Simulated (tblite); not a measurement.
Geometry relaxation of C$_{3}$H$_{6}$AlBO$_{4}$ (part 1 of 4)

System: C$_{3}$H$_{6}$AlBO$_{4}$.
Method: GFN2-xTB geometry optimisation, gas phase (tblite 0.8.0).

It belongs to a series of runs on one base structure; here: H on C replaced by B(OH)2.

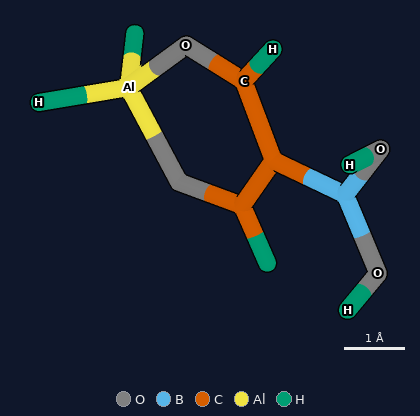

The structure as given in the input (stick view, seen at a tilt). Sticks mark near contacts.

**Input file**
```
{"job": {"kind": "relax", "xc": "GFN2-xTB", "basis": "xTB"}, "charge": 0, "multiplicity": 1}
O      2.537000     1.510200     0.137900
B      1.934500     0.212400    -0.165600
O      2.832000    -0.917900    -0.467500
C      0.366900     0.027200    -0.158700
C     -0.141800    -1.203800    -0.429900
O     -1.510800    -1.503700    -0.468700
Al    -2.778000    -0.240200    -0.070900
O     -1.724800     1.244100     0.236100
C     -0.459800     1.219800     0.173100
H      2.664800     1.508300     1.123700
H      3.011800    -1.337800     0.402900
H      0.527200    -2.023800    -0.664100
H     -3.749500    -0.004800    -1.306200
H     -3.554300    -0.648100     1.263500
H      0.040300     2.166200     0.372500
```

The first line tells a small driver script what to run in tblite; the rest is the geometry in Å.

Hardware: 1 CPU thread, shared host.

Run as:
```bash
OMP_NUM_THREADS=1 python <driver script> task.json out
```

**The program's output**
```
step      E/eV     max force
  0    -765.77076    4.798
  1    -766.47872    1.944
  2    -766.65765    1.630
  3    -766.77088    1.071
  4    -766.84889    0.658
  5    -766.90411    0.628
  6    -766.93969    0.657
  7    -766.98550    0.641
  8    -767.02680    0.782
  9    -767.10211    1.183
 10    -767.18655    1.255
 11    -767.32111    1.290
 12    -767.41085    0.986
 13    -767.38120    2.701
 14    -767.48553    1.296
 15    -767.54303    0.655
 16    -767.58434    0.640
 17    -767.68385    1.005
 18    -767.71858    0.580
 19    -767.74611    0.444
 20    -767.77885    0.531
 21    -767.79122    0.368
 22    -767.81395    0.404
 23    -767.83671    0.328
 24    -767.84998    0.237
 25    -767.85645    0.211
 26    -767.86129    0.199
 27    -767.86611    0.173
 28    -767.87013    0.133
 29    -767.87256    0.095
 30    -767.87399    0.104
 31    -767.87508    0.070
 32    -767.87605    0.080
 33    -767.87688    0.084
 34    -767.87772    0.111
 35    -767.87871    0.096
 36    -767.87977    0.089
 37    -767.88072    0.087
 38    -767.88156    0.085
 39    -767.88234    0.098
 40    -767.88298    0.067
 41    -767.88343    0.061
 42    -767.88378    0.065
 43    -767.88422    0.062
 44    -767.88478    0.066
 45    -767.88537    0.069
 46    -767.88591    0.077
 47    -767.88647    0.073
 48    -767.88716    0.065
 49    -767.88798    0.069
 50    -767.88870    0.059
 51    -767.88920    0.055
 52    -767.88960    0.050
 53    -767.89003    0.058
 54    -767.89049    0.053
 55    -767.89090    0.049
 56    -767.89122    0.056
 57    -767.89153    0.065
 58    -767.89191    0.071
 59    -767.89242    0.068
 60    -767.89305    0.064
 61    -767.89373    0.080
 62    -767.89441    0.089
 63    -767.89499    0.077
 64    -767.89546    0.054
 65    -767.89585    0.048
 66    -767.89630    0.060
 67    -767.89683    0.065
 68    -767.89728    0.052
 69    -767.89753    0.029
 70    -767.89764    0.023
 71    -767.89773    0.031
 72    -767.89785    0.037
 73    -767.89803    0.036
 74    -767.89821    0.028
 75    -767.89834    0.026
 76    -767.89841    0.023
 77    -767.89847    0.025
 78    -767.89853    0.022
 79    -767.89858    0.015
 80    -767.89861    0.009
```

**Trajectory as extended XYZ (Å, eV, eV/Å), 54 of the 81 frames kept, from step=0 to step=80**
```
15
Properties=species:S:1:pos:R:3:forces:R:3 step=0 energy=-765.77076
O     2.5370    1.5102    0.1379   -1.0110  -2.2520   1.3230
B     1.9345    0.2124   -0.1656    2.0530   0.2280  -0.2370
O     2.8320   -0.9179   -0.4675   -1.6240   1.4270   1.8470
C     0.3669    0.0272   -0.1587    0.1340   2.4110   0.6090
C    -0.1418   -1.2038   -0.4299   -4.6670  -1.0690  -0.3070
O    -1.5108   -1.5037   -0.4687    4.1120   1.7440   0.3990
Al   -2.7780   -0.2402   -0.0709   -1.3890  -1.0080  -0.1350
O    -1.7248    1.2441    0.2361    1.3070  -0.6240  -0.1850
C    -0.4598    1.2198    0.1731   -0.4260  -1.8210  -0.5370
H     2.6648    1.5083    1.1237    0.0600   0.3360  -1.5520
H     3.0118   -1.3378    0.4029    0.1040   0.2680  -1.1830
H     0.5272   -2.0238   -0.6641   -0.1110  -0.1040  -0.0220
H    -3.7495   -0.0048   -1.3062    0.5590   0.1760   0.2100
H    -3.5543   -0.6481    1.2635    0.5490   0.2840  -0.2000
H     0.0403    2.1662    0.3725    0.3510   0.0030  -0.0300
15
Properties=species:S:1:pos:R:3:forces:R:3 step=2 energy=-766.65765
O     2.5088    1.4482    0.1614   -0.2710  -0.4530  -0.0660
B     1.9776    0.2185   -0.1685   -0.5510  -0.0140   0.1850
O     2.7843   -0.8751   -0.4241   -0.5890   0.3190   0.2850
C     0.3649    0.0673   -0.1495    0.4910  -0.2340  -0.2490
C    -0.2156   -1.2023   -0.4333    1.4120   0.8140   0.0330
O    -1.4340   -1.4615   -0.4578   -0.9390   0.3600   0.1790
Al   -2.8189   -0.2610   -0.0725   -0.5420   0.1780   0.1090
O    -1.7173    1.2166    0.2299    0.6810  -1.0720  -0.2690
C    -0.4371    1.1800    0.1588   -0.5020   0.0930  -0.0320
H     2.6698    1.5192    1.0938    0.2990   0.3230   0.1250
H     3.0181   -1.3348    0.3772    0.3170  -0.1470  -0.1720
H     0.5168   -2.0214   -0.6632   -0.5140   0.3890   0.1000
H    -3.7321   -0.0014   -1.3013    0.3110  -0.0310  -0.0550
H    -3.5370   -0.6419    1.2576    0.3290  -0.0380  -0.0320
H     0.0473    2.1575    0.3696    0.0690  -0.4860  -0.1410
15
Properties=species:S:1:pos:R:3:forces:R:3 step=3 energy=-766.77088
O     2.4968    1.4246    0.1640    0.0600   0.4390   0.2280
B     1.9765    0.2198   -0.1654   -1.0380  -0.1160   0.2350
O     2.7613   -0.8580   -0.4094   -0.0800  -0.4450   0.0540
C     0.3721    0.0689   -0.1529    0.5620   0.0180  -0.2660
C    -0.2001   -1.1823   -0.4327    0.0770   0.1210  -0.0510
O    -1.4374   -1.4455   -0.4519   -0.1630   0.5460   0.1910
Al   -2.8392   -0.2620   -0.0706   -0.0820   0.0520   0.0400
O    -1.7082    1.1889    0.2235    0.4370  -0.8100  -0.1970
C    -0.4343    1.1733    0.1546   -0.5080   0.0910  -0.0190
H     2.6768    1.5280    1.0907    0.3060   0.2970   0.0370
H     3.0258   -1.3373    0.3688    0.3350  -0.1250  -0.1530
H     0.5038   -2.0130   -0.6610   -0.3120   0.2910   0.0540
H    -3.7219   -0.0013   -1.3011    0.1560   0.0140  -0.1590
H    -3.5265   -0.6413    1.2555    0.1850  -0.0550   0.1110
H     0.0498    2.1453    0.3661    0.0630  -0.3180  -0.1050
15
Properties=species:S:1:pos:R:3:forces:R:3 step=5 energy=-766.90411
O     2.4818    1.4176    0.1782   -0.0640   0.4790   0.1940
B     1.9361    0.2171   -0.1476    0.3590   0.0280   0.2920
O     2.7248   -0.8598   -0.3906   -0.1450  -0.5350  -0.0830
C     0.3950    0.0791   -0.1699   -0.3710   0.0410  -0.2600
C    -0.1933   -1.1543   -0.4350   -0.6090  -0.1420  -0.0560
O    -1.4398   -1.3937   -0.4340    0.0410   0.2410   0.0820
Al   -2.8654   -0.2647   -0.0677    0.2960  -0.0500  -0.0420
O    -1.6921    1.1168    0.2072   -0.1970  -0.0950   0.0040
C    -0.4350    1.1596    0.1445   -0.0110  -0.0370  -0.0850
H     2.7037    1.5549    1.0900    0.3410   0.1820   0.0480
H     3.0557   -1.3480    0.3524    0.3860  -0.0340  -0.0380
H     0.4745   -1.9914   -0.6567    0.0350  -0.0980  -0.0630
H    -3.7019    0.0006   -1.3108   -0.0200   0.0460  -0.2450
H    -3.5046   -0.6433    1.2609    0.0020  -0.0820   0.2600
H     0.0559    2.1176    0.3571   -0.0440   0.0560  -0.0070
15
Properties=species:S:1:pos:R:3:forces:R:3 step=6 energy=-766.93969
O     2.4760    1.4257    0.1855   -0.1610   0.2170   0.1820
B     1.9305    0.2168   -0.1359    0.6250   0.0410   0.2000
O     2.7108   -0.8715   -0.3872   -0.2570  -0.3550   0.0410
C     0.3945    0.0822   -0.1807   -0.2740   0.0540  -0.2280
C    -0.2002   -1.1479   -0.4367   -0.3510  -0.1680  -0.0840
O    -1.4428   -1.3737   -0.4270   -0.1630  -0.0490   0.0120
Al   -2.8670   -0.2659   -0.0676    0.1700  -0.0490  -0.0350
O    -1.6905    1.0925    0.2022   -0.2940   0.2060   0.0810
C    -0.4364    1.1553    0.1399    0.0420  -0.0240  -0.0990
H     2.7191    1.5669    1.0918    0.3600   0.1420   0.0250
H     3.0730   -1.3522    0.3472    0.4000   0.0400  -0.0630
H     0.4661   -1.9866   -0.6566    0.0240  -0.1360  -0.0680
H    -3.6963    0.0020   -1.3189   -0.0160   0.0310  -0.1980
H    -3.4979   -0.6457    1.2680   -0.0040  -0.0740   0.2150
H     0.0568    2.1101    0.3542   -0.1020   0.1250   0.0170
15
Properties=species:S:1:pos:R:3:forces:R:3 step=8 energy=-767.02680
O     2.4525    1.4532    0.2155   -0.2330  -0.4260   0.3000
B     1.9438    0.2170   -0.1007    0.1630  -0.0280  -0.2050
O     2.6624   -0.9183   -0.3715   -0.3050   0.0690   0.5480
C     0.3890    0.0903   -0.2203    0.1380  -0.0500  -0.1250
C    -0.2257   -1.1407   -0.4466    0.3060   0.0150  -0.1220
O    -1.4650   -1.3385   -0.4118   -0.1630  -0.6380  -0.1510
Al   -2.8674   -0.2703   -0.0682   -0.3550   0.0060   0.0380
O    -1.6987    1.0547    0.1966   -0.0690   0.7560   0.1870
C    -0.4444    1.1470    0.1236   -0.0240   0.0770  -0.0930
H     2.7790    1.6034    1.0969    0.4080   0.0360  -0.1280
H     3.1394   -1.3575    0.3291    0.4220   0.2510  -0.2370
H     0.4448   -1.9826   -0.6600   -0.1240  -0.1430  -0.0400
H    -3.6831    0.0062   -1.3480    0.0380  -0.0300   0.0080
H    -3.4818   -0.6558    1.2952    0.0240  -0.0240  -0.0150
H     0.0508    2.0998    0.3484   -0.2280   0.1290   0.0360
15
Properties=species:S:1:pos:R:3:forces:R:3 step=9 energy=-767.10211
O     2.4236    1.4689    0.2551   -0.0950  -0.7480   0.5420
B     1.9632    0.2162   -0.0742   -0.5630  -0.1210  -0.4870
O     2.6088   -0.9640   -0.3395    0.1380   0.2370   1.1510
C     0.3859    0.0964   -0.2623    0.1740  -0.0830   0.0260
C    -0.2469   -1.1364   -0.4604    0.6040   0.0880  -0.1460
O    -1.4874   -1.3275   -0.4030    0.0970  -0.7640  -0.2270
Al   -2.8767   -0.2747   -0.0679   -0.5020   0.1080   0.0980
O    -1.7101    1.0482    0.1985    0.1640   0.7990   0.1480
C    -0.4532    1.1419    0.1052   -0.0710   0.1930  -0.0490
H     2.8496    1.6386    1.0973    0.3250  -0.1160  -0.4330
H     3.2167   -1.3536    0.3044    0.1300   0.4980  -0.6120
H     0.4225   -1.9855   -0.6652   -0.2150  -0.0980  -0.0090
H    -3.6707    0.0095   -1.3760    0.0410  -0.0750   0.1690
H    -3.4669   -0.6663    1.3215    0.0100   0.0200  -0.1950
H     0.0370    2.0963    0.3446   -0.2360   0.0610   0.0230
15
Properties=species:S:1:pos:R:3:forces:R:3 step=11 energy=-767.32111
O     2.3803    1.4468    0.3373    0.0120  -0.5540   0.3290
B     1.9791    0.2093   -0.0676   -1.2790  -0.1330  -0.1050
O     2.5512   -1.0082   -0.2357    0.2830   0.3880   0.6390
C     0.3756    0.0999   -0.3123   -0.0780   0.0720   0.2150
C    -0.2598   -1.1378   -0.4875    0.3080  -0.0540  -0.0730
O    -1.5037   -1.3650   -0.4086    0.1920   0.0760  -0.1070
Al   -2.9029   -0.2752   -0.0637    0.1890   0.1700   0.0780
O    -1.7278    1.1045    0.2135    0.2630  -0.1770  -0.1850
C    -0.4647    1.1481    0.0791   -0.2090   0.2330   0.0710
H     2.9601    1.6711    1.0706    0.2260  -0.3720  -0.5060
H     3.3250   -1.3168    0.2417    0.1860   0.3710  -0.2660
H     0.3913   -2.0047   -0.6756   -0.0760   0.0360  -0.0150
H    -3.6582    0.0094   -1.4023   -0.0230  -0.0930   0.2830
H    -3.4537   -0.6790    1.3459   -0.0630   0.0610  -0.3050
H     0.0036    2.1057    0.3434    0.0680  -0.0250  -0.0540
15
Properties=species:S:1:pos:R:3:forces:R:3 step=12 energy=-767.41085
O     2.3608    1.4168    0.3770    0.1210  -0.0340   0.3490
B     1.9592    0.2043   -0.0682   -0.9490  -0.0880   0.2530
O     2.5305   -1.0095   -0.1765    0.6310  -0.0590   0.4040
C     0.3703    0.1035   -0.3259   -0.2350   0.1000   0.2040
C    -0.2566   -1.1354   -0.4992   -0.1400  -0.1470   0.0070
O    -1.5029   -1.3756   -0.4126    0.1870   0.3570  -0.0770
Al   -2.9140   -0.2725   -0.0601    0.5120   0.1180   0.0120
O    -1.7297    1.1190    0.2143    0.0850  -0.3850  -0.2470
C    -0.4692    1.1534    0.0697   -0.1940   0.1370   0.0900
H     3.0079    1.6756    1.0465    0.0300  -0.5700  -0.6350
H     3.3708   -1.2937    0.2093   -0.1890   0.5170  -0.2650
H     0.3757   -2.0104   -0.6796    0.1270   0.0090  -0.0530
H    -3.6519    0.0073   -1.4047   -0.0760  -0.0780   0.2680
H    -3.4480   -0.6818    1.3467   -0.1150   0.0610  -0.2580
H    -0.0072    2.1070    0.3413    0.2050   0.0620  -0.0520
15
Properties=species:S:1:pos:R:3:forces:R:3 step=14 energy=-767.48553
O     2.3258    1.3595    0.4524    0.2580   0.7730   0.2820
B     1.8920    0.1918   -0.0568    0.5690  -0.1540   0.8230
O     2.5112   -1.0072   -0.0627    1.0110  -0.5140  -0.1190
C     0.3498    0.1119   -0.3378   -0.3700  -0.0240   0.1480
C    -0.2518   -1.1350   -0.5171   -0.6430  -0.1410   0.1220
O    -1.4966   -1.3823   -0.4248   -0.0410   0.4760  -0.0530
Al   -2.9115   -0.2625   -0.0537    0.6120  -0.0130  -0.1180
O    -1.7331    1.1307    0.2054   -0.3730  -0.3740  -0.2080
C    -0.4809    1.1678    0.0583    0.0450  -0.0710   0.0620
H     3.0919    1.6543    0.9804   -0.4300  -0.8790  -0.7420
H     3.4467   -1.2308    0.1473   -1.0460   0.7530  -0.1350
H     0.3575   -2.0204   -0.6888    0.3970   0.0140  -0.0910
H    -3.6451   -0.0005   -1.3938   -0.1220  -0.0370   0.1830
H    -3.4446   -0.6831    1.3341   -0.1450   0.0440  -0.1110
H    -0.0156    2.1138    0.3358    0.2770   0.1450  -0.0430
15
Properties=species:S:1:pos:R:3:forces:R:3 step=15 energy=-767.54303
O     2.3410    1.3904    0.4151   -0.3210   0.0730  -0.0620
B     1.9161    0.1941   -0.0506   -0.0970  -0.0310   0.4550
O     2.5257   -1.0059   -0.1205    0.2750  -0.1380   0.0420
C     0.3537    0.1082   -0.3258   -0.0680  -0.0530   0.1800
C    -0.2573   -1.1372   -0.5061   -0.1180  -0.0270   0.0390
O    -1.4989   -1.3697   -0.4209   -0.0830   0.1600  -0.0860
Al   -2.9000   -0.2651   -0.0577    0.2760   0.0330  -0.0390
O    -1.7331    1.1145    0.2036   -0.1130  -0.1390  -0.1530
C    -0.4767    1.1622    0.0667   -0.0180   0.0240   0.0540
H     3.0503    1.6474    1.0015    0.2900  -0.5100  -0.2910
H     3.4075   -1.2501    0.1792   -0.1430   0.5180  -0.0710
H     0.3727   -2.0141   -0.6855    0.1680   0.0560  -0.0490
H    -3.6510    0.0014   -1.3914   -0.0760  -0.0530   0.1940
H    -3.4498   -0.6805    1.3334   -0.0930   0.0450  -0.1670
H    -0.0047    2.1123    0.3372    0.1220   0.0430  -0.0480
15
Properties=species:S:1:pos:R:3:forces:R:3 step=17 energy=-767.68385
O     2.2787    1.3634    0.4830    0.8410   0.1960   0.3260
B     1.8563    0.1628    0.0234    0.2220   0.1880   0.1640
O     2.5250   -1.0091   -0.0266    0.5310  -0.0920  -0.1330
C     0.3177    0.1049   -0.3052    0.3330  -0.1820   0.3560
C    -0.2685   -1.1494   -0.5157    0.0910   0.1370   0.0830
O    -1.5073   -1.3689   -0.4520   -0.1000  -0.2140  -0.1400
Al   -2.8538   -0.2495   -0.0586   -0.6730  -0.1850  -0.0410
O    -1.7538    1.1268    0.1765    0.2140   0.3170  -0.0450
C    -0.4937    1.1817    0.0666    0.1030  -0.1740   0.0090
H     3.1540    1.5358    0.8877   -0.7180  -0.4630  -0.5290
H     3.4775   -1.1153    0.1288   -0.5990   0.3760   0.0450
H     0.3882   -2.0182   -0.7025   -0.0990   0.2730   0.0170
H    -3.6619   -0.0147   -1.3491   -0.0460   0.0120  -0.0310
H    -3.4667   -0.6745    1.2949    0.0380   0.0180   0.0050
H     0.0040    2.1323    0.3268   -0.1370  -0.2090  -0.0870
```

Run time: the GFN2-xTB geometry optimisation behind this (15 atoms in its input) needed 0.58 s of wall time on one thread of Arm Neoverse V1, with a peak memory of 0.18 GiB. The machine was shared with other jobs.
